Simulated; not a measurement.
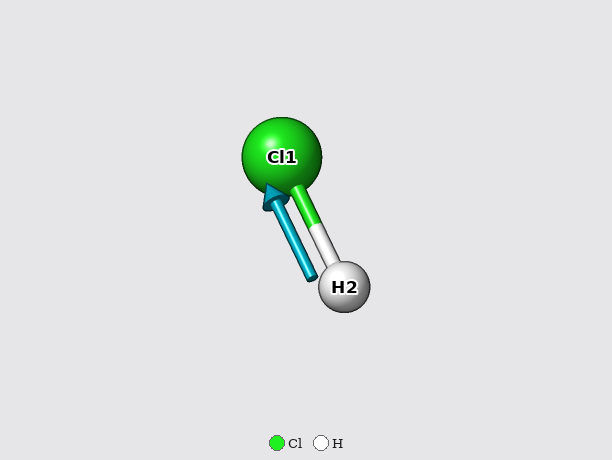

The arrows show one normal mode. Harmonic vibrations computed with RKS PBE0-D4/def2-TZVP at a stationary point of the same level.

**Describe the motion.**

Mostly Cl–H stretching.

**At what wavenumber does it lie?**

2999 cm⁻¹; it is mode 1 of 1 counted from the lowest.

Run time: the PBE0-D4/def2-TZVP vibrational analysis behind this (2 atoms in its input) took 0.85 s of wall time on 8 threads of Intel Xeon Platinum 8488C. The host was shared, and the program was a development build.
